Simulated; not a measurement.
## SiTe (built on the sites of a database entry of SnTe), mode at q = (0, -0.5, -0.5) of 42.6i cm⁻¹, pattern of space group no. 20: energy from the parent against largest atomic shift, fitted and tested on a withheld row

System: SiTe (built on the sites of a database entry of SnTe), mode at q = (0, -0.5, -0.5) of 42.6i cm⁻¹, pattern of space group no. 20, 2 Si and 2 Te in the cell. Cell as run: a = 4.510, b = 4.510, c = 6.378 Å, angles 90.0, 90.0, 90.0°, 4 atoms. From the study “What SiTe (built on the sites of a database entry of SnTe) distorts into”.

Method: DFT LDA, scalar-relativistic, plane waves, norm-conserving pseudopotentials. Settings shared by all rows: cutoff 1120 eV, Methfessel-Paxton occupations, smearing width 0.15 eV. Each path keeps the symmetry of its pattern, so a lower phase may lie along a pattern not tried. Spin-orbit coupling is left out, which can matter for the heavy elements here. A phonon run warned that its eigensolver left some bands unconverged in a pass. The starting cell was built on a prototype and not taken from a measurement, so the phase need not exist.

Computed values, one withheld:

```csv
largest atomic shift (Å),energy from the parent (meV/atom)
0,0.00
0.04,-0.50
0.08,-1.89
0.14,-5.33
0.22,?
0.32,-19.87
0.45,-25.58
0.6,-16.54
```

Q: What energy from the parent should the row at largest atomic shift = 0.22 Å hold? Fit a suitable law to the other rows.

**Law.** Measured from the parent, where it is zero, the energy is expanded in even powers of the amplitude, as for a mode whose two signs are alike. In symbols, E = c2 u² + c4 u⁴ + c6 u⁶, with energy from the parent in meV/atom.

**Fit.** Least squares on 6 rows gives c2 = -280.168, c4 = 902.376 and c6 = -699.427.

```csv
largest atomic shift (Å),computed,fit,computed − fit
0.04,-0.50,-0.446,-0.054
0.08,-1.89,-1.756,-0.134
0.14,-5.33,-5.150,-0.180
0.32,-19.87,-19.978,0.108
0.45,-25.58,-25.539,-0.041
0.6,-16.54,-16.545,0.005
```

The quadratic term is negative, so the parent is unstable along this mode; the fit's minimum lies at u = 0.451 Å, 25.5 meV/atom down.

**Prediction.** At largest atomic shift = 0.22 Å the law predicts -11.526 meV/atom. The computed value is -11.62 meV/atom, 0.094 below the prediction (0.8 % of it). The row lies between fitted rows, so this is an interpolation. The miss is about equal to the rms residual of the fit, 0.105.

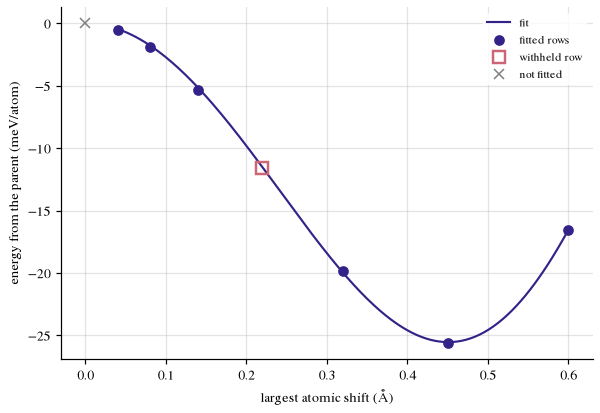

The rows, the fitted law and the withheld row.

Wall times in the study that this comes from, which may hold more runs than are used here (LDA, SiTe, cutoff 1120 eV), all on 4 threads of Arm Neoverse V1, shared host:

| run | atoms | k-mesh | q-mesh | runs | wall time |
| --- | --- | --- | --- | --- | --- |
| SCF | 2 | 6×6×6 | – | 1 | 1.8 s |
| cell relaxation | 2 | 10×10×10 | – | 3 | 10 to 30 s each |
| SCF | 2 | 10×10×10 | – | 3 | 3.1 to 3.9 s each |
| DFPT phonons | 2 | 10×10×10 | – | 1 | 34 s |
| DFPT phonons | 2 | 10×10×10 | 2×2×2 | 3 | 97 s to 1.8 min each |
| SCF | 4 | 8×8×6 | – | 17 | 17 to 39 s each |
| cell relaxation | 4 | 8×8×6 | – | 1 | 7.3 min |
| cell relaxation | 2 | 10×12×12 | – | 1 | 89 s |
| DFPT phonons | 2 | 10×12×12 | – | 1 | 1.8 min |

[Logs are printed without paths, hosts, clocks, repeated set-up lines and the standing remarks that a program may print on its own settings, such as how far it seeks lower states.]

[Hosts, paths, dates, database ids (printed as entryN), source tags and the programs' standing remarks are cut or masked in the printed files.]
